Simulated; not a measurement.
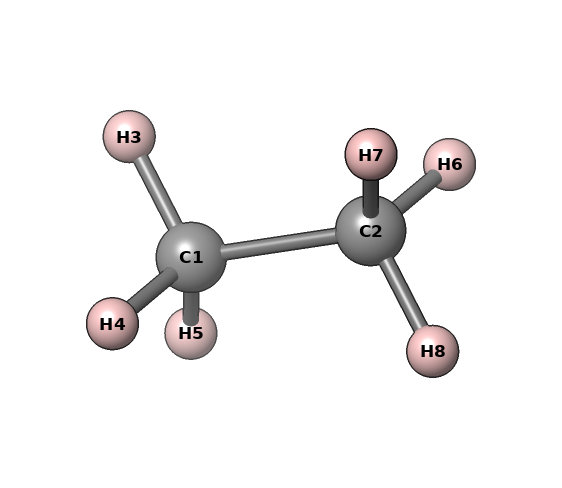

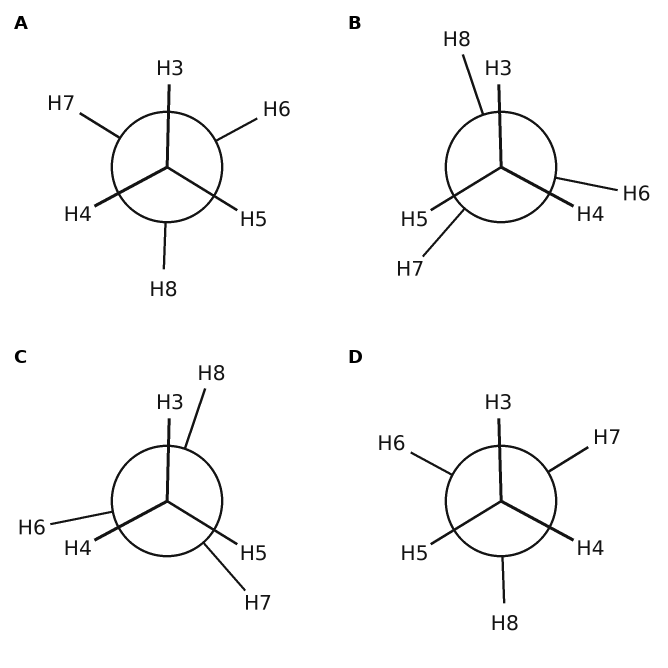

Distant atoms are faded towards the background colour. Bonds that would overlap in a projection are set slightly apart. The computed structure is the end point of a PBE0-D4/def2-TZVP optimisation.

**Which Newman projection shows the view along C1–C2, with C1 in front?**

D. The torsion angle H3–C1–C2–H6 is −60°, synclinal (gauche).

The PBE0-D4/def2-TZVP relaxation behind this (8 atoms in its input) took 1.8 s on 4 threads of Arm Neoverse V2. The host was shared, so the time is rough. The program was a development build.
